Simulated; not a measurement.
## Run report: CH6F2Si2, molecular dynamics (part 1 of 3)

CH6F2Si2, computed with RKS PBE-D4/6-31G*.

It belongs to a series of runs on one base structure; here: dynamics from the highest image of the converged band. Figures and captions count atoms from 1; the log counts them from 0 in places.

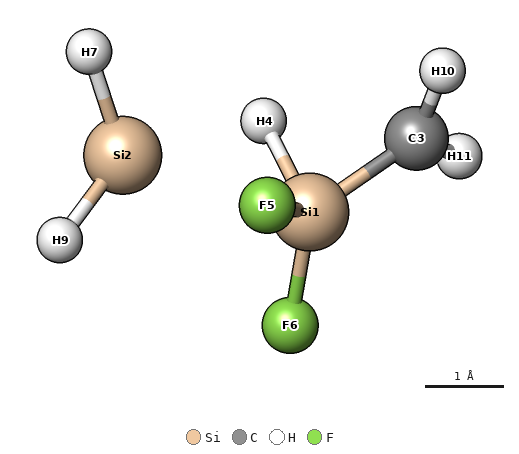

Fig. 1: The starting structure (ball-and-stick view, seen at a tilt; atoms are numbered from 1 in the order of the input). Bond lengths as drawn: C–H 1.09 Å, C–Si 1.74 Å, F–Si 1.61 to 1.62 Å and H–Si 1.50 to 1.60 Å.

## Input file
```yaml
crystal:
  periodic: [false, false, false]
  atoms:
    - { symbol: Si, position_ang: [-0.26003, -0.893057, -0.418954] }
    - { symbol: Si, position_ang: [0.963531, 1.442729, -0.30382] }
    - { symbol: C, position_ang: [-1.266829, -1.36944, 0.913635] }
    - { symbol: H, position_ang: [-0.17166, 0.306176, 0.642025] }
    - { symbol: F, position_ang: [-0.921249, -0.422107, -1.815603] }
    - { symbol: F, position_ang: [1.175721, -1.600187, -0.634036] }
    - { symbol: H, position_ang: [0.022838, 2.608387, -0.297544] }
    - { symbol: H, position_ang: [1.955635, 1.563978, 0.811976] }
    - { symbol: H, position_ang: [1.691951, 1.391409, -1.616165] }
    - { symbol: H, position_ang: [-2.324472, -1.092652, 0.959124] }
    - { symbol: H, position_ang: [-0.865335, -1.935235, 1.759463] }
basis:
  gaussian: { orbitals: "6-31G*" }
hamiltonian:
  xc: pbe
  dispersion: d4
md:
  timestep: 0.5
  n_steps: 200
  ensemble: nve
  temperature: 100.0
  initial_velocities: maxwell_boltzmann
  seed: 10014
```

Hardware: 2 threads of Intel Xeon @ 2.80GHz (Skylake/Cascade Lake), 24 GiB of memory available, shared host.

Launch command:
```bash
dft run input.yaml --threads 2 --pin off --max-ram 3072MiB --backend cpu --events-out ev --progress --plain --runs-dir out
```

## Log
```
Engine: dft, x86_64-unknown-linux-gnu
Functional definition: PBE
  parameter kappa = 0.804
  parameter beta = 0.06672455060314922
  exchange = pbe_x(kappa = kappa, mu = beta*pi^2/3)
  correlation = pbe_c(beta = beta)
1099 factors; their error is unknown
mean field evaluation 1: about -22296.3033 eV, gradient 6.9e1 eV
mean field evaluation 2: about -22253.5227 eV, gradient 1.2e2 eV
mean field evaluation 4: about -22304.9226 eV, gradient 2.9e1 eV
mean field evaluation 8: about -22307.6174 eV, gradient 2.6e-1 eV
mean field evaluation 16: about -22307.5265 eV, gradient 1.8e-3 eV
mean field -22307.52654374 eV, -819.7864798979 hartree, gradient 4.5e-5 eV, S^2 0.000000; 0 other end points of the search recorded, 0 dependent functions left out
the calculation of the forces begins
reference -22307.52658391 eV, -819.7864813742 hartree; 29, 29 occupied and 66, 66 virtual orbitals, 1099 factors
md step     0: t =     0.00 fs  T =   100.0 K  F+E_penalty+E_count = -22307.75972842 eV  E_kin = 0.116334 eV  conserved = -22307.64339442 eV  (28 SCF iters)
these checks for a lower state are left out or cut short: starts, cluster_reference, orbital_swaps, neighbouring_geometries, increment
1099 factors; their error is unknown
mean field -22307.52578653 eV, -819.7864520709 hartree, gradient 2.0e-5 eV, S^2 0.000000; 0 other end points of the search recorded, 0 dependent functions left out
the calculation of the forces begins
reference -22307.52582672 eV, -819.7864535479 hartree; 29, 29 occupied and 66, 66 virtual orbitals, 1099 factors
md step     1: t =     0.50 fs  T =    99.4 K  F+E_penalty+E_count = -22307.75907851 eV  E_kin = 0.115689 eV  conserved = -22307.64338917 eV  (24 SCF iters)
[... from here on the SCF iterations and repeated set-up lines of each step are left out, up to the last step ...]
md step     2: t =     1.00 fs  T =    97.6 K  F+E_penalty+E_count = -22307.75696660 eV  E_kin = 0.113592 eV  conserved = -22307.64337476 eV  (24 SCF iters)
md step     3: t =     1.50 fs  T =    94.8 K  F+E_penalty+E_count = -22307.75361732 eV  E_kin = 0.110262 eV  conserved = -22307.64335524 eV  (23 SCF iters)
md step     4: t =     2.00 fs  T =    91.1 K  F+E_penalty+E_count = -22307.74933711 eV  E_kin = 0.106002 eV  conserved = -22307.64333549 eV  (23 SCF iters)
md step     5: t =     2.50 fs  T =    86.9 K  F+E_penalty+E_count = -22307.74443646 eV  E_kin = 0.101117 eV  conserved = -22307.64331994 eV  (24 SCF iters)
md step     6: t =     3.00 fs  T =    82.4 K  F+E_penalty+E_count = -22307.73916146 eV  E_kin = 0.095850 eV  conserved = -22307.64331098 eV  (24 SCF iters)
md step     7: t =     3.50 fs  T =    77.7 K  F+E_penalty+E_count = -22307.73365591 eV  E_kin = 0.090348 eV  conserved = -22307.64330840 eV  (24 SCF iters)
md step     8: t =     4.00 fs  T =    72.8 K  F+E_penalty+E_count = -22307.72796377 eV  E_kin = 0.084654 eV  conserved = -22307.64330974 eV  (24 SCF iters)
md step     9: t =     4.50 fs  T =    67.7 K  F+E_penalty+E_count = -22307.72206849 eV  E_kin = 0.078758 eV  conserved = -22307.64331096 eV  (24 SCF iters)
md step    10: t =     5.00 fs  T =    62.4 K  F+E_penalty+E_count = -22307.71595545 eV  E_kin = 0.072647 eV  conserved = -22307.64330809 eV  (24 SCF iters)
md step    11: t =     5.50 fs  T =    57.1 K  F+E_penalty+E_count = -22307.70967414 eV  E_kin = 0.066376 eV  conserved = -22307.64329859 eV  (24 SCF iters)
md step    12: t =     6.00 fs  T =    51.7 K  F+E_penalty+E_count = -22307.70337749 eV  E_kin = 0.060095 eV  conserved = -22307.64328288 eV  (24 SCF iters)
md step    13: t =     6.50 fs  T =    46.5 K  F+E_penalty+E_count = -22307.69731857 eV  E_kin = 0.054055 eV  conserved = -22307.64326312 eV  (24 SCF iters)
md step    14: t =     7.00 fs  T =    41.7 K  F+E_penalty+E_count = -22307.69180706 eV  E_kin = 0.048562 eV  conserved = -22307.64324475 eV  (24 SCF iters)
md step    15: t =     7.50 fs  T =    37.7 K  F+E_penalty+E_count = -22307.68713089 eV  E_kin = 0.043898 eV  conserved = -22307.64323277 eV  (24 SCF iters)
md step    16: t =     8.00 fs  T =    34.6 K  F+E_penalty+E_count = -22307.68347772 eV  E_kin = 0.040247 eV  conserved = -22307.64323038 eV  (24 SCF iters)
md step    17: t =     8.50 fs  T =    32.4 K  F+E_penalty+E_count = -22307.68088485 eV  E_kin = 0.037647 eV  conserved = -22307.64323768 eV  (25 SCF iters)
md step    18: t =     9.00 fs  T =    30.9 K  F+E_penalty+E_count = -22307.67923926 eV  E_kin = 0.035988 eV  conserved = -22307.64325122 eV  (25 SCF iters)
md step    19: t =     9.50 fs  T =    30.1 K  F+E_penalty+E_count = -22307.67833075 eV  E_kin = 0.035065 eV  conserved = -22307.64326571 eV  (25 SCF iters)
md step    20: t =    10.00 fs  T =    29.8 K  F+E_penalty+E_count = -22307.67793581 eV  E_kin = 0.034660 eV  conserved = -22307.64327545 eV  (25 SCF iters)
md step    21: t =    10.50 fs  T =    29.8 K  F+E_penalty+E_count = -22307.67790269 eV  E_kin = 0.034625 eV  conserved = -22307.64327750 eV  (24 SCF iters)
md step    22: t =    11.00 fs  T =    30.0 K  F+E_penalty+E_count = -22307.67820175 eV  E_kin = 0.034930 eV  conserved = -22307.64327129 eV  (25 SCF iters)
md step    23: t =    11.50 fs  T =    30.7 K  F+E_penalty+E_count = -22307.67892974 eV  E_kin = 0.035670 eV  conserved = -22307.64325991 eV  (31 SCF iters)
md step    24: t =    12.00 fs  T =    31.8 K  F+E_penalty+E_count = -22307.68026434 eV  E_kin = 0.037016 eV  conserved = -22307.64324813 eV  (25 SCF iters)
md step    25: t =    12.50 fs  T =    33.7 K  F+E_penalty+E_count = -22307.68239010 eV  E_kin = 0.039149 eV  conserved = -22307.64324084 eV  (25 SCF iters)
md step    26: t =    13.00 fs  T =    36.3 K  F+E_penalty+E_count = -22307.68542058 eV  E_kin = 0.042179 eV  conserved = -22307.64324157 eV  (25 SCF iters)
md step    27: t =    13.50 fs  T =    39.6 K  F+E_penalty+E_count = -22307.68934217 eV  E_kin = 0.046091 eV  conserved = -22307.64325152 eV  (25 SCF iters)
md step    28: t =    14.00 fs  T =    43.6 K  F+E_penalty+E_count = -22307.69399615 eV  E_kin = 0.050727 eV  conserved = -22307.64326916 eV  (24 SCF iters)
md step    29: t =    14.50 fs  T =    48.0 K  F+E_penalty+E_count = -22307.69910377 eV  E_kin = 0.055813 eV  conserved = -22307.64329061 eV  (25 SCF iters)
md step    30: t =    15.00 fs  T =    52.4 K  F+E_penalty+E_count = -22307.70432653 eV  E_kin = 0.061015 eV  conserved = -22307.64331104 eV  (25 SCF iters)
md step    31: t =    15.50 fs  T =    56.7 K  F+E_penalty+E_count = -22307.70934272 eV  E_kin = 0.066017 eV  conserved = -22307.64332597 eV  (25 SCF iters)
md step    32: t =    16.00 fs  T =    60.7 K  F+E_penalty+E_count = -22307.71391759 eV  E_kin = 0.070585 eV  conserved = -22307.64333287 eV  (25 SCF iters)
md step    33: t =    16.50 fs  T =    64.1 K  F+E_penalty+E_count = -22307.71794455 eV  E_kin = 0.074613 eV  conserved = -22307.64333149 eV  (25 SCF iters)
md step    34: t =    17.00 fs  T =    67.2 K  F+E_penalty+E_count = -22307.72144562 eV  E_kin = 0.078121 eV  conserved = -22307.64332478 eV  (25 SCF iters)
md step    35: t =    17.50 fs  T =    69.8 K  F+E_penalty+E_count = -22307.72452785 eV  E_kin = 0.081211 eV  conserved = -22307.64331702 eV  (25 SCF iters)
md step    36: t =    18.00 fs  T =    72.2 K  F+E_penalty+E_count = -22307.72731411 eV  E_kin = 0.084001 eV  conserved = -22307.64331261 eV  (25 SCF iters)
md step    37: t =    18.50 fs  T =    74.4 K  F+E_penalty+E_count = -22307.72987341 eV  E_kin = 0.086559 eV  conserved = -22307.64331456 eV  (25 SCF iters)
md step    38: t =    19.00 fs  T =    76.4 K  F+E_penalty+E_count = -22307.73217808 eV  E_kin = 0.088856 eV  conserved = -22307.64332227 eV  (26 SCF iters)
md step    39: t =    19.50 fs  T =    78.0 K  F+E_penalty+E_count = -22307.73410931 eV  E_kin = 0.090776 eV  conserved = -22307.64333296 eV  (26 SCF iters)
md step    40: t =    20.00 fs  T =    79.2 K  F+E_penalty+E_count = -22307.73550467 eV  E_kin = 0.092163 eV  conserved = -22307.64334158 eV  (26 SCF iters)
md step    41: t =    20.50 fs  T =    79.8 K  F+E_penalty+E_count = -22307.73623276 eV  E_kin = 0.092889 eV  conserved = -22307.64334389 eV  (26 SCF iters)
md step    42: t =    21.00 fs  T =    79.9 K  F+E_penalty+E_count = -22307.73626084 eV  E_kin = 0.092923 eV  conserved = -22307.64333737 eV  (26 SCF iters)
md step    43: t =    21.50 fs  T =    79.4 K  F+E_penalty+E_count = -22307.73569236 eV  E_kin = 0.092370 eV  conserved = -22307.64332272 eV  (26 SCF iters)
md step    44: t =    22.00 fs  T =    78.6 K  F+E_penalty+E_count = -22307.73475885 eV  E_kin = 0.091456 eV  conserved = -22307.64330280 eV  (26 SCF iters)
md step    45: t =    22.50 fs  T =    77.8 K  F+E_penalty+E_count = -22307.73377362 eV  E_kin = 0.090491 eV  conserved = -22307.64328215 eV  (25 SCF iters)
md step    46: t =    23.00 fs  T =    77.2 K  F+E_penalty+E_count = -22307.73306282 eV  E_kin = 0.089798 eV  conserved = -22307.64326485 eV  (25 SCF iters)
md step    47: t =    23.50 fs  T =    77.1 K  F+E_penalty+E_count = -22307.73290051 eV  E_kin = 0.089647 eV  conserved = -22307.64325321 eV  (24 SCF iters)
md step    48: t =    24.00 fs  T =    77.6 K  F+E_penalty+E_count = -22307.73346979 eV  E_kin = 0.090222 eV  conserved = -22307.64324755 eV  (30 SCF iters)
md step    49: t =    24.50 fs  T =    78.8 K  F+E_penalty+E_count = -22307.73486132 eV  E_kin = 0.091616 eV  conserved = -22307.64324531 eV  (31 SCF iters)
md step    50: t =    25.00 fs  T =    80.7 K  F+E_penalty+E_count = -22307.73711303 eV  E_kin = 0.093871 eV  conserved = -22307.64324214 eV  (31 SCF iters)
md step    51: t =    25.50 fs  T =    83.4 K  F+E_penalty+E_count = -22307.74027853 eV  E_kin = 0.097046 eV  conserved = -22307.64323293 eV  (31 SCF iters)
md step    52: t =    26.00 fs  T =    87.1 K  F+E_penalty+E_count = -22307.74450575 eV  E_kin = 0.101292 eV  conserved = -22307.64321328 eV  (31 SCF iters)
md step    53: t =    26.50 fs  T =    91.9 K  F+E_penalty+E_count = -22307.75010384 eV  E_kin = 0.106922 eV  conserved = -22307.64318142 eV  (31 SCF iters)
md step    54: t =    27.00 fs  T =    98.4 K  F+E_penalty+E_count = -22307.75757634 eV  E_kin = 0.114439 eV  conserved = -22307.64313744 eV  (31 SCF iters)
md step    55: t =    27.50 fs  T =   107.0 K  F+E_penalty+E_count = -22307.76761528 eV  E_kin = 0.124531 eV  conserved = -22307.64308406 eV  (31 SCF iters)
md step    56: t =    28.00 fs  T =   118.7 K  F+E_penalty+E_count = -22307.78105724 eV  E_kin = 0.138032 eV  conserved = -22307.64302530 eV  (31 SCF iters)
md step    57: t =    28.50 fs  T =   134.0 K  F+E_penalty+E_count = -22307.79882235 eV  E_kin = 0.155858 eV  conserved = -22307.64296411 eV  (31 SCF iters)
md step    58: t =    29.00 fs  T =   153.8 K  F+E_penalty+E_count = -22307.82186757 eV  E_kin = 0.178967 eV  conserved = -22307.64290063 eV  (31 SCF iters)
md step    59: t =    29.50 fs  T =   179.1 K  F+E_penalty+E_count = -22307.85118414 eV  E_kin = 0.208353 eV  conserved = -22307.64283141 eV  (31 SCF iters)
md step    60: t =    30.00 fs  T =   210.7 K  F+E_penalty+E_count = -22307.88785497 eV  E_kin = 0.245106 eV  conserved = -22307.64274912 eV  (30 SCF iters)
md step    61: t =    30.50 fs  T =   249.7 K  F+E_penalty+E_count = -22307.93316988 eV  E_kin = 0.290526 eV  conserved = -22307.64264435 eV  (30 SCF iters)
md step    62: t =    31.00 fs  T =   297.6 K  F+E_penalty+E_count = -22307.98877419 eV  E_kin = 0.346266 eV  conserved = -22307.64250828 eV  (29 SCF iters)
md step    63: t =    31.50 fs  T =   356.3 K  F+E_penalty+E_count = -22308.05681437 eV  E_kin = 0.414480 eV  conserved = -22307.64233465 eV  (30 SCF iters)
md step    64: t =    32.00 fs  T =   428.0 K  F+E_penalty+E_count = -22308.14004589 eV  E_kin = 0.497923 eV  conserved = -22307.64212257 eV  (30 SCF iters, 3 dispersion substeps)
md step    65: t =    32.50 fs  T =   515.7 K  F+E_penalty+E_count = -22308.24186634 eV  E_kin = 0.599986 eV  conserved = -22307.64187993 eV  (30 SCF iters, 3 dispersion substeps)
md step    66: t =    33.00 fs  T =   622.9 K  F+E_penalty+E_count = -22308.36622739 eV  E_kin = 0.724596 eV  conserved = -22307.64163128 eV  (30 SCF iters, 3 dispersion substeps)
md step    67: t =    33.50 fs  T =   752.9 K  F+E_penalty+E_count = -22308.51732849 eV  E_kin = 0.875898 eV  conserved = -22307.64143028 eV  (30 SCF iters, 3 dispersion substeps)
md step    68: t =    34.00 fs  T =   909.0 K  F+E_penalty+E_count = -22308.69888364 eV  E_kin = 1.057503 eV  conserved = -22307.64138092 eV  (27 SCF iters, 3 dispersion substeps)
md step    69: t =    34.50 fs  T =  1092.4 K  F+E_penalty+E_count = -22308.91253944 eV  E_kin = 1.270868 eV  conserved = -22307.64167119 eV  (29 SCF iters, 3 dispersion substeps)
md step    70: t =    35.00 fs  T =  1299.8 K  F+E_penalty+E_count = -22309.15461438 eV  E_kin = 1.512058 eV  conserved = -22307.64255669 eV  (28 SCF iters, 3 dispersion substeps)
md step    71: t =    35.50 fs  T =  1521.9 K  F+E_penalty+E_count = -22309.41474221 eV  E_kin = 1.770517 eV  conserved = -22307.64422517 eV  (28 SCF iters, 3 dispersion substeps)
md step    72: t =    36.00 fs  T =  1742.9 K  F+E_penalty+E_count = -22309.67457470 eV  E_kin = 2.027604 eV  conserved = -22307.64697030 eV  (28 SCF iters, 3 dispersion substeps)
md step    73: t =    36.50 fs  T =  1932.5 K  F+E_penalty+E_count = -22309.89867076 eV  E_kin = 2.248209 eV  conserved = -22307.65046171 eV  (28 SCF iters, 3 dispersion substeps)
md step    74: t =    37.00 fs  T =  2054.2 K  F+E_penalty+E_count = -22310.04300419 eV  E_kin = 2.389689 eV  conserved = -22307.65331513 eV  (29 SCF iters, 3 dispersion substeps)
md step    75: t =    37.50 fs  T =  2082.9 K  F+E_penalty+E_count = -22310.07592636 eV  E_kin = 2.423179 eV  conserved = -22307.65274770 eV  (29 SCF iters, 3 dispersion substeps)
md step    76: t =    38.00 fs  T =  2034.7 K  F+E_penalty+E_count = -22310.01376379 eV  E_kin = 2.367012 eV  conserved = -22307.64675188 eV  (29 SCF iters, 3 dispersion substeps)
md step    77: t =    38.50 fs  T =  1979.5 K  F+E_penalty+E_count = -22309.94187419 eV  E_kin = 2.302843 eV  conserved = -22307.63903159 eV  (28 SCF iters, 3 dispersion substeps)
md step    78: t =    39.00 fs  T =  1998.9 K  F+E_penalty+E_count = -22309.96311791 eV  E_kin = 2.325397 eV  conserved = -22307.63772102 eV  (28 SCF iters, 3 dispersion substeps)
md step    79: t =    39.50 fs  T =  2107.6 K  F+E_penalty+E_count = -22310.09564386 eV  E_kin = 2.451815 eV  conserved = -22307.64382843 eV  (27 SCF iters, 3 dispersion substeps)
md step    80: t =    40.00 fs  T =  2242.7 K  F+E_penalty+E_count = -22310.25903263 eV  E_kin = 2.609019 eV  conserved = -22307.65001333 eV  (29 SCF iters, 3 dispersion substeps)
md step    81: t =    40.50 fs  T =  2332.8 K  F+E_penalty+E_count = -22310.36563336 eV  E_kin = 2.713826 eV  conserved = -22307.65180707 eV  (28 SCF iters, 3 dispersion substeps)
md step    82: t =    41.00 fs  T =  2349.7 K  F+E_penalty+E_count = -22310.38387803 eV  E_kin = 2.733504 eV  conserved = -22307.65037433 eV  (30 SCF iters, 3 dispersion substeps)
md step    83: t =    41.50 fs  T =  2304.3 K  F+E_penalty+E_count = -22310.32878843 eV  E_kin = 2.680684 eV  conserved = -22307.64810476 eV  (30 SCF iters, 3 dispersion substeps)
md step    84: t =    42.00 fs  T =  2221.6 K  F+E_penalty+E_count = -22310.23072765 eV  E_kin = 2.584485 eV  conserved = -22307.64624279 eV  (30 SCF iters, 3 dispersion substeps)
md step    85: t =    42.50 fs  T =  2124.7 K  F+E_penalty+E_count = -22310.11685118 eV  E_kin = 2.471788 eV  conserved = -22307.64506359 eV  (30 SCF iters, 3 dispersion substeps)
md step    86: t =    43.00 fs  T =  2029.0 K  F+E_penalty+E_count = -22310.00480352 eV  E_kin = 2.360395 eV  conserved = -22307.64440869 eV  (30 SCF iters, 3 dispersion substeps)
md step    87: t =    43.50 fs  T =  1942.4 K  F+E_penalty+E_count = -22309.90374138 eV  E_kin = 2.259697 eV  conserved = -22307.64404439 eV  (28 SCF iters, 3 dispersion substeps)
md step    88: t =    44.00 fs  T =  1869.8 K  F+E_penalty+E_count = -22309.81898864 eV  E_kin = 2.175175 eV  conserved = -22307.64381375 eV  (30 SCF iters, 3 dispersion substeps)
md step    89: t =    44.50 fs  T =  1814.5 K  F+E_penalty+E_count = -22309.75457267 eV  E_kin = 2.110931 eV  conserved = -22307.64364165 eV  (30 SCF iters, 3 dispersion substeps)
md step    90: t =    45.00 fs  T =  1780.1 K  F+E_penalty+E_count = -22309.71431762 eV  E_kin = 2.070812 eV  conserved = -22307.64350608 eV  (29 SCF iters, 3 dispersion substeps)
md step    91: t =    45.50 fs  T =  1768.9 K  F+E_penalty+E_count = -22309.70125360 eV  E_kin = 2.057860 eV  conserved = -22307.64339380 eV  (31 SCF iters, 3 dispersion substeps)
```

Run time: the PBE-D4/6-31G* dynamics run behind this (11 atoms in its input) took 4.8 min on 2 threads of Intel Xeon at 2.8 GHz (Skylake/Cascade Lake). The machine was shared with other jobs. The program was a development build.
